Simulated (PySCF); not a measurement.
## NMR shielding calculation, with input and output: C3H13NSi2

C3H13NSi2, SMILES CC(C)N([SiH3])[SiH3], computed with GIAO PBE0/pcSseg-1 NMR shielding, non-relativistic, gas phase (PySCF 2.14.0).

The geometry comes from this level: GFN2-xTB. Figures and captions count atoms from 1; the log counts them from 0 in places.

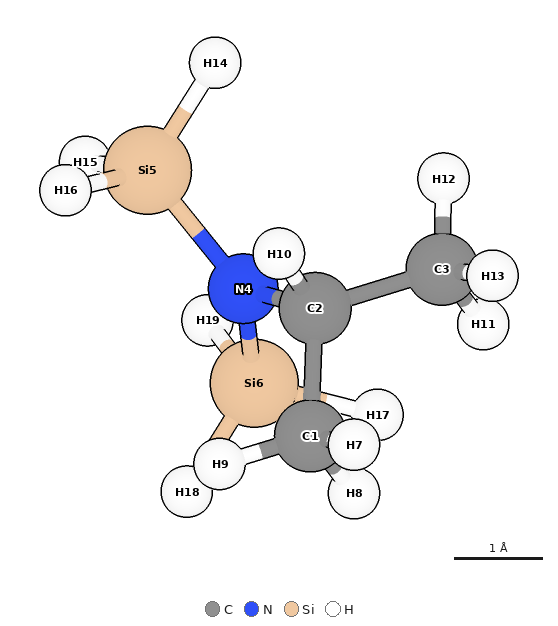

**Figure 1.** The input geometry (ball-and-stick view, seen at a tilt; atoms are numbered from 1 in the order of the input). Bond lengths as drawn: C–C 1.53 Å, C–H 1.09 to 1.10 Å, C–N 1.46 Å, H–Si 1.46 to 1.47 Å and N–Si 1.73 to 1.74 Å.

The input:
```
{"job": {"kind": "nmr", "xc": "PBE0", "basis": "pcSseg-1"}, "charge": 0, "multiplicity": 1}
C     -1.072686     1.010148     1.198904
C     -0.665288    -0.251531     0.444321
C     -1.683168    -0.589827    -0.643953
N      0.680133    -0.151878    -0.108341
Si     1.719647    -1.493290     0.250675
Si     1.147678     1.259145    -1.004839
H     -2.012711     0.846166     1.721922
H     -1.195382     1.842203     0.510439
H     -0.308354     1.270193     1.926974
H     -0.661705    -1.080415     1.164147
H     -1.759210     0.227017    -1.356169
H     -1.370666    -1.484326    -1.177241
H     -2.662844    -0.765316    -0.204999
H      1.102784    -2.730207    -0.248089
H      3.000684    -1.245017    -0.396357
H      1.875217    -1.598580     1.708196
H      0.056733     1.695129    -1.883273
H      1.493680     2.365705    -0.100866
H      2.305652     0.883930    -1.808914
```

The first line tells a small driver script what to run in PySCF; the rest is the geometry in Å.

Run on 1 CPU thread, shared host.

Run as:
```bash
OMP_NUM_THREADS=1 python <driver script> task.json out
```

What the program printed:
```
coarse grid: 15632 points
cycle   1  E = -755.3082051872  dE =  2.967e-01  |g| = 4.736e-01  |ddm| = 3.715e+00
cycle   2  E = -755.2655427761  dE =  4.266e-02  |g| = 6.413e-01  |ddm| = 1.032e+00
cycle   3  E = -755.3591341062  dE = -9.359e-02  |g| = 9.573e-02  |ddm| = 6.930e-01
cycle   4  E = -755.3609853890  dE = -1.851e-03  |g| = 2.665e-02  |ddm| = 1.003e-01
cycle   5  E = -755.3611493001  dE = -1.639e-04  |g| = 4.720e-03  |ddm| = 2.574e-02
cycle   6  E = -755.3611534198  dE = -4.120e-06  |g| = 1.301e-03  |ddm| = 5.703e-03
final grid: 138304 points
cycle   7  E = -755.3936737801  dE = -3.930e-05  |g| = 8.446e-03  |ddm| = 3.171e-02
cycle   8  E = -755.3936613032  dE =  1.248e-05  |g| = 1.103e-02  |ddm| = 1.799e-02
cycle   9  E = -755.3936916174  dE = -3.031e-05  |g| = 1.196e-03  |ddm| = 1.086e-02
cycle  10  E = -755.3936919081  dE = -2.907e-07  |g| = 2.865e-04  |ddm| = 1.198e-03
cycle  11  E = -755.3936919247  dE = -1.660e-08  |g| = 6.368e-05  |ddm| = 2.898e-04
cycle  12  E = -755.3936919256  dE = -8.254e-10  |g| = 2.216e-05  |ddm| = 7.594e-05
```

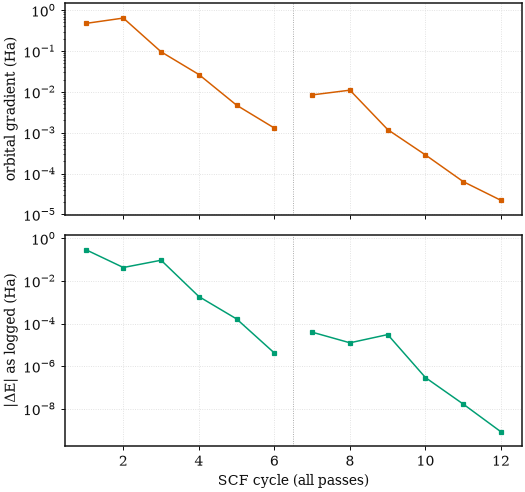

**Figure 2.** Convergence of the self-consistent field: orbital gradient and size of the energy change against the SCF cycle. The dotted line marks the change from a coarse to the final integration grid. The first 6 cycles use a coarse grid, the final grid takes over at cycle 7, and the field converges after 12 cycles in all.

```
converged SCF energy = -755.3936919256

GIAO shielding tensors (ppm)
atom      isotropic    diamagn.    paramagn.     s11        s22        s33       span
  0 C      160.836     249.295     -88.458    144.643    154.314    183.552     38.909
  1 C      136.066     242.163    -106.098    115.933    131.484    160.779     44.846
  2 C      164.029     248.171     -84.141    141.204    163.806    187.078     45.874
  3 N      251.558     330.098     -78.540    214.880    235.683    304.111     89.231
  4 Si     398.963     881.220    -482.257    351.179    369.171    476.539    125.359
  5 Si     413.414     881.211    -467.797    376.492    390.243    473.506     97.013
  6 H       30.412      30.242       0.170     26.196     27.645     37.394     11.198
  7 H       30.460      31.663      -1.203     27.124     29.657     34.599      7.474
  8 H       30.216      31.284      -1.068     26.354     28.163     36.131      9.777
  9 H       28.731      33.305      -4.574     24.618     28.819     32.756      8.137
 10 H       30.124      31.540      -1.416     26.186     29.874     34.313      8.127
 11 H       30.460      31.137      -0.677     26.069     28.944     36.366     10.297
 12 H       30.807      30.379       0.428     26.360     28.127     37.934     11.573
 13 H       26.978      30.236      -3.257     22.846     25.476     32.614      9.768
 14 H       27.066      30.267      -3.201     23.253     25.808     32.137      8.884
 15 H       27.018      30.124      -3.106     22.962     25.358     32.736      9.774
 16 H       26.829      30.757      -3.929     22.921     25.860     31.705      8.784
 17 H       27.053      30.208      -3.155     23.254     24.889     33.017      9.763
 18 H       27.240      30.561      -3.321     23.570     25.914     32.235      8.665
```

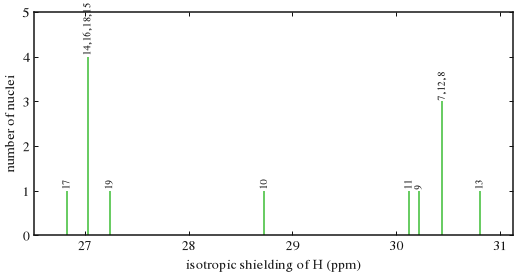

**Figure 3.** Isotropic shieldings of the hydrogen nuclei in this fixed geometry, labelled by atom number; shielding grows to the right, so chemical shift grows to the left. The least shielded is H17 (26.8 ppm), the most shielded H13 (30.8 ppm).

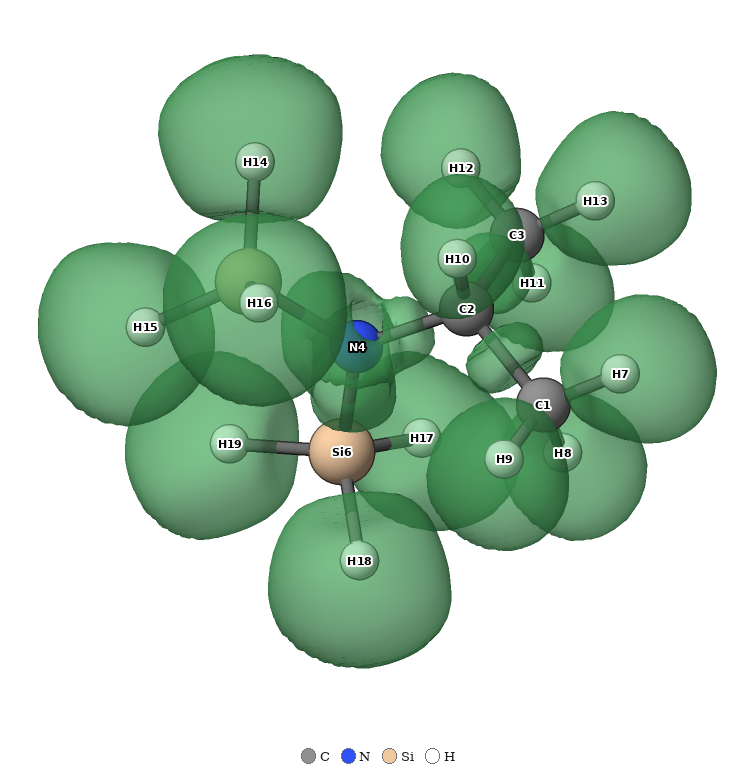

**Figure 4.** Isosurface of the electron localisation function at 0.75 (green), seen at a tilt. Core shells and regions of very low density are left out. C–C (1.53 Å): the ELF peaks at about 0.95 between the atoms, as expected for localised, shared-pair bonding.

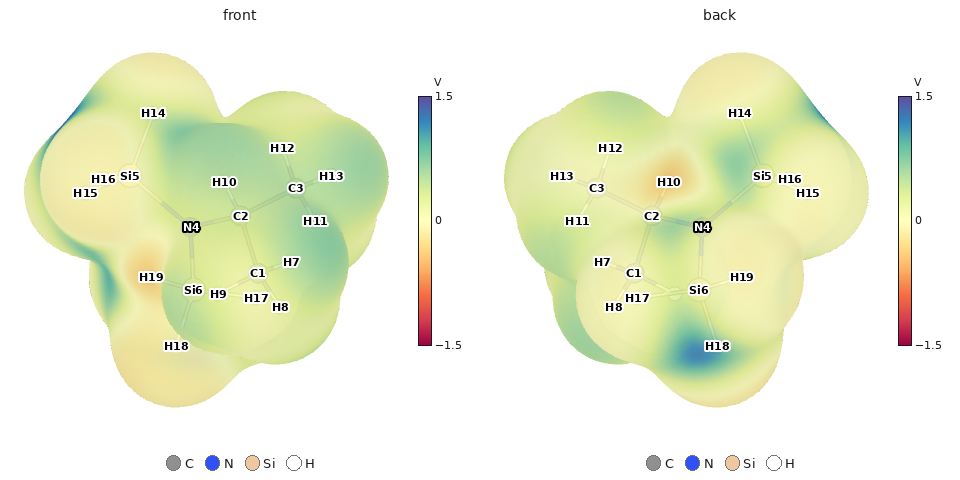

**Figure 5.** The electrostatic potential painted on the density surface at 0.002 e/bohr³, seen at a tilt and from behind; the colour scale runs from red (negative) to blue (positive).

Results in brief:

| quantity | value |
| --- | --- |
| outcome | converged |
| total energy | −755.393692 hartree |
| HOMO | −6.79 eV |
| LUMO | 0.41 eV |
| dipole moment | 0.87 D |
| isotropic shielding, C | 136.1 to 164.0 ppm |
| isotropic shielding, N | 251.6 ppm |
| isotropic shielding, Si | 399.0 to 413.4 ppm |
| isotropic shielding, H | 26.8 to 30.8 ppm |
| wall time | 33 s |
| peak memory | 0.99 GiB |

Hardware: one thread of Arm Neoverse V1. The machine was shared with other jobs.
